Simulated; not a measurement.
# Abstraction of F: C2H3F3 + C2H2I → C2H3F2 + C2H2FI

Species: C2H3F3 (1,1,2-trifluoroethane) `FCC(F)F`, singlet; C2H2I `[H]/[C]=C\I`, doublet; C2H3F2 `[CH2]C(F)F`, doublet; C2H2FI `F/C=C/I`, singlet. A radical takes F: the energy is the difference in strength between two C–F bonds in different surroundings.

Shapes, held fixed at every level: PBE0-D4/def2-TZVP. Flexible molecules stand in one conformer, not always the lowest. Programs: an electronic-structure code. The zero-point and thermal change to 298 K, harmonic and unscaled (PBE0-D4/def2-TZVP), is -3.0 kJ/mol.

```csv
level,kind,ΔH(298 K) (kJ/mol),core time (sum over the molecules)
HF/def2-SVP,Hartree–Fock,-21.5,–
SPW92/def2-TZVPP,LDA,-31.2,7.8 s
PBE-D4/def2-TZVPP,GGA,-31.3,16 s
r2SCAN-D4/def2-TZVPP,meta-GGA,-33.3,29 s
PBE0-D4/def2-TZVPP,global hybrid,-35.5,18 s
r2SCAN0-D4/def2-TZVPP,global hybrid,-35.6,31 s
wB97M-V/def2-TZVPP,range-separated hybrid,-33.8,62 s
B2PLYP/def2-TZVPP,double hybrid,-32.0,29 s
```

B2PLYP/def2-TZVPP gives ΔH(298 K) = -32.0 kJ/mol; the levels span -35.6 to -21.5. The median of the levels is -32.6. No measured value is set beside it here. Spin contamination: C2H2I (⟨S²⟩ up to 0.98). Open shells run unrestricted unless RO is named. For atoms past krypton def2 sets carry core potentials with scalar relativity. Correlated rows may include outer-core shells of I, which these sets cover unevenly. Core time is wall time times threads, on shared x86 and Arm servers, and rough.

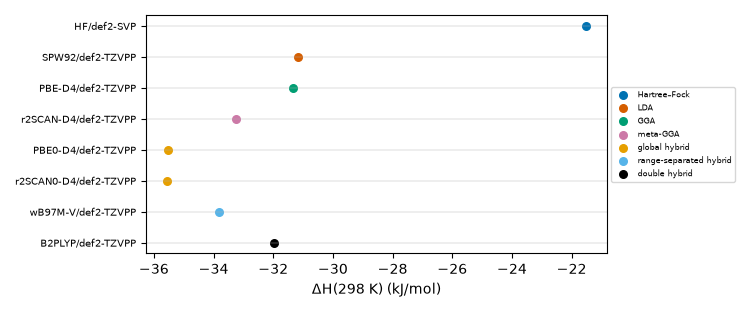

The values of the table, level by level.

Run times: 36 timed runs behind this (inputs of 5 to 8 atoms) needed 0.7 to 81 s of wall time each (median 3.1 s), on 2 threads of AMD EPYC 7R13 (where recorded). Among them: PBE-D4/def2-TZVPP single point (4 runs), 1.4 to 2.2 s each; PBE0-D4/def2-TZVP vibrational analysis (4 runs), 40 to 81 s each. The times give a sense of scale, and aren't a controlled comparison. Some hosts were shared, so the times are rough. The program was a development build.
